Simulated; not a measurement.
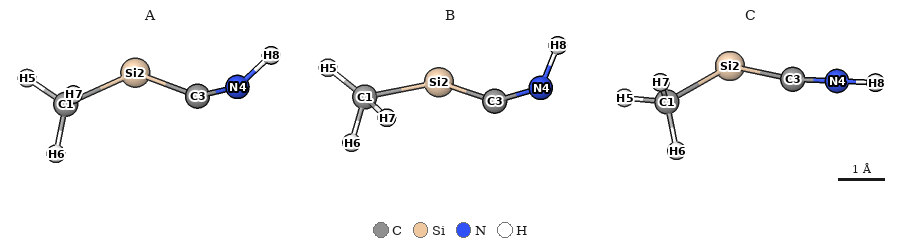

3 geometries from one relaxation of C$_{2}$H$_{4}$NSi (charge +1), in shuffled order. A ball-and-stick model, seen at a tilt.



Level of theory: RKS PBE-D4/def2-SVP. (force threshold 0.03 eV/Å; at most 250 steps)

Put them in the order of the run, from the start to the converged end.

B, A, C. They are steps 0, 4, 13, at +3.277 eV, +0.389 eV relative to the last. The atom that moves furthest after the best rigid fit is H7 (1.03 Å). By element the largest moves are H 1.03 Å, Si 0.57 Å, C 0.50 Å, N 0.23 Å. Some distances before and after: Si2–H7 1.897 → 2.542 Å, Si2–C3 1.734 → 2.020 Å, C1–Si2 1.742 → 1.880 Å, C3–N4 1.264 → 1.169 Å. Bond angles that change, for instance: C3–N4–H8 124.3° → 179.7°, H6–C1–H7 62.0° → 105.9°, H5–C1–H7 145.9° → 109.4°. After 12 accepted moves (13 points after the start) the energy has fallen by 3.277 eV. The largest force component goes from 5.5 to 0.017 eV/Å. The line search rejected the trial step at point 9 of the run, counted from 0.

Run time: the run behind this (8 atoms in its input) needed 15 s (wall time) on 2 threads of AMD EPYC 7R43. The command was `dft run in.yaml --threads 2 --pin off --events-out ev --progress --plain --max-ram 4352MiB`. The host was shared, and the program was a development build.
